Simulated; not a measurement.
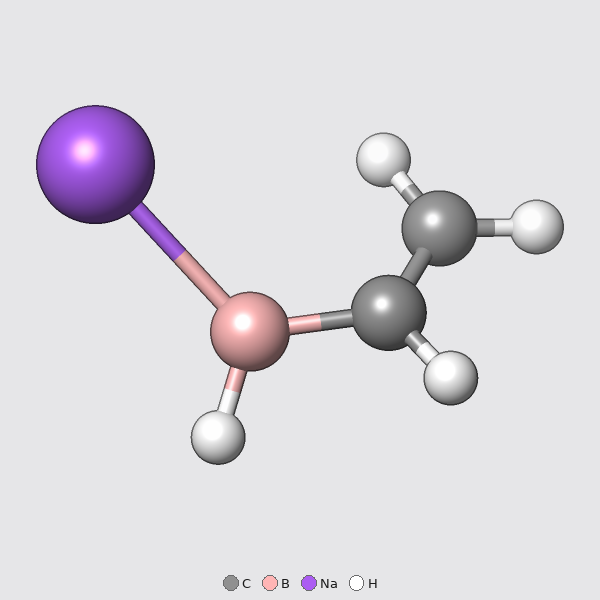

A ball-and-stick model of a molecule. Every bond is drawn as one stick, whatever its order.

The geometry was computed by an optimisation with PBE0-D4/def2-TZVP. No frequency run is at hand to confirm it as a minimum.

> Which formula does it have?

C2H4BNa, 8 atoms: 2 carbon, 4 hydrogen, 1 boron and 1 sodium.

> Which point group does it belong to?

C1.

More results for the same structure follow; atom numbers are the same in all pictures, views and colours differ.

## Shape

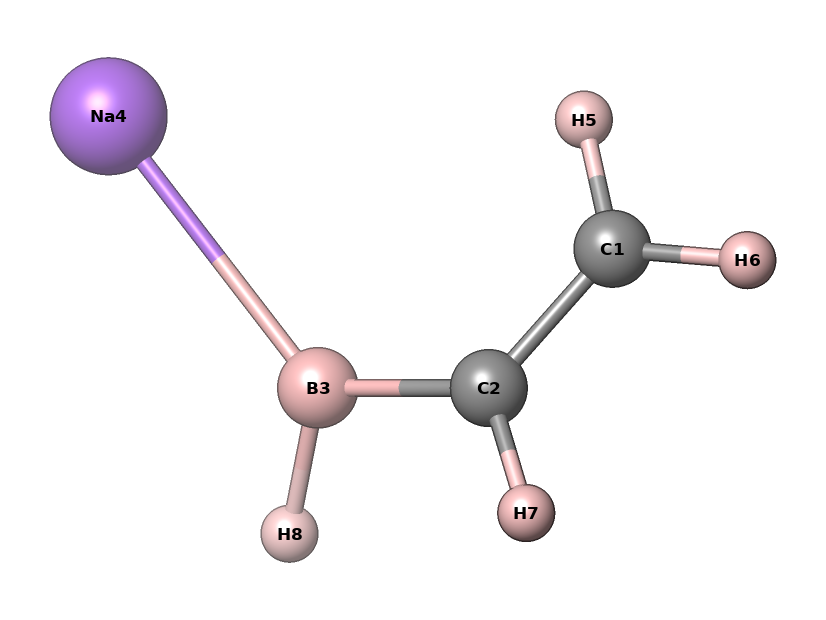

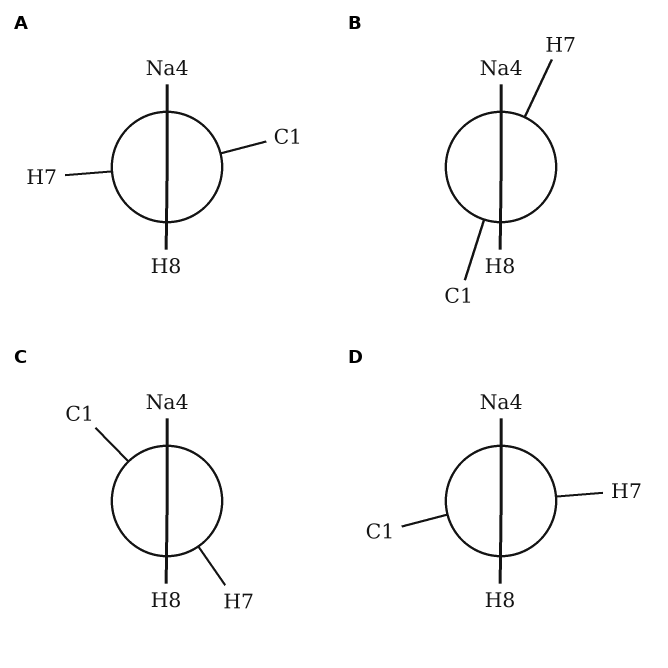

Atoms fade into the background with distance from the viewer. Bonds that would overlap in a projection are set slightly apart. No frequency run is at hand to confirm it as a minimum.

> Which Newman projection shows the view along B3–C2, with B3 in front?

C. The torsion angle Na4–B3–C2–C1 is −44°, synclinal (gauche).

## Electronic properties

No frequency run is at hand to confirm it as a minimum. Method: RKS PBE0-D4/def2-TZVPP.

What does the calculation give?

- HOMO energy (Kohn–Sham orbital): −4.38 eV
- LUMO energy (Kohn–Sham orbital): −1.26 eV
- HOMO–LUMO gap: 3.12 eV
- dispersion correction: −11.0 kJ/mol

## Dipole moment

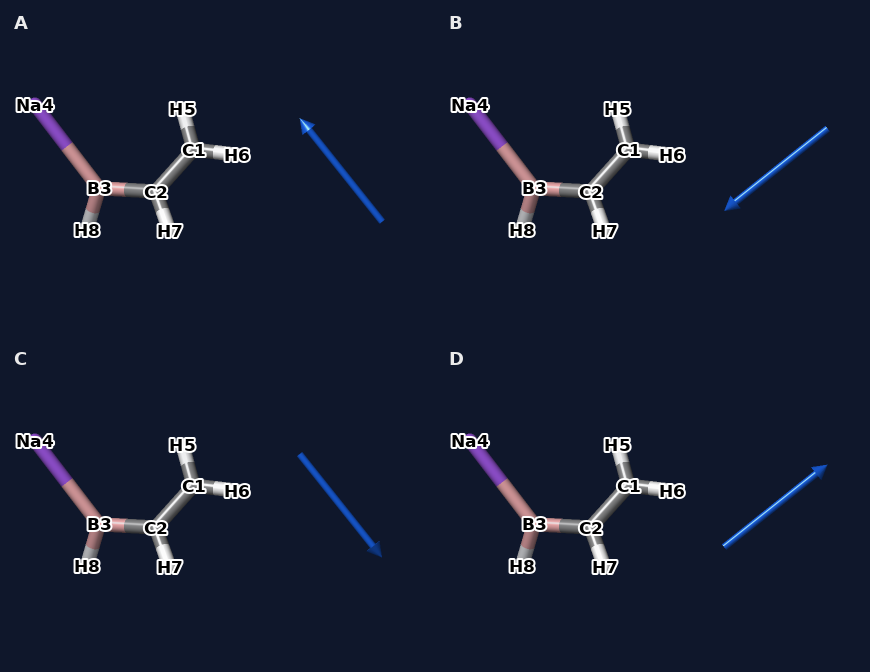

The same molecule four times, each with an arrow. No frequency run is at hand to confirm it as a minimum. Properties computed with RKS PBE0-D4/def2-TZVP.

> Which arrow points along the dipole moment, from the negative to the positive end?

A. The dipole moment is 4.88 D; it points from the side of H7 to the side of Na4 (the outermost atoms at the two ends).

## Charges

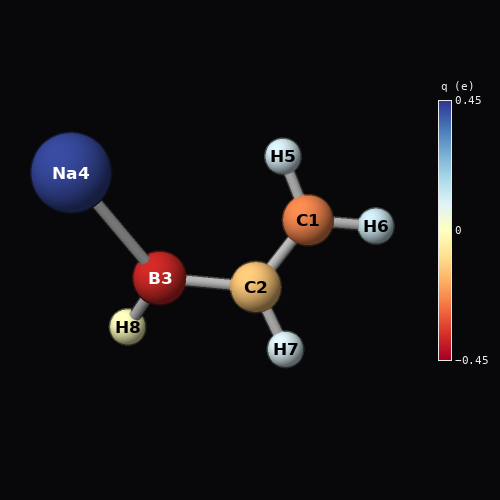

Atoms are coloured by their Mulliken charges. No frequency run is at hand to confirm it as a minimum. Level of theory: RKS PBE0-D4/def2-TZVP.

> Which atom carries the highest charge (most positive or least negative)?

Na4 (0.42 e).

> And the lowest?

B3 (−0.37 e).

Give the Mulliken charges atom by atom.

```json
{"atom": "C1", "value (e)": "−0.23"}
{"atom": "C2", "value (e)": "−0.13"}
{"atom": "B3", "value (e)": "−0.37"}
{"atom": "Na4", "value (e)": "0.42"}
{"atom": "H5", "value (e)": "0.11"}
{"atom": "H6", "value (e)": "0.12"}
{"atom": "H7", "value (e)": "0.09"}
{"atom": "H8", "value (e)": "0.00"}
```

Mulliken values depend strongly on the basis set and can even reverse the polarity of a bond.

Wall time of the runs with 8 atoms in the input: PBE0-D4/def2-TZVPP, 2.6 s; PBE0-D4/def2-TZVP, 27 s. They ran on 2 threads of Arm Neoverse V1. Launch command: `dft run in.yaml --threads 2 --pin off --events-out ev --progress --plain --max-ram 4352MiB`. This isn't a like-for-like benchmark. The hosts were shared, and the program was a development build.
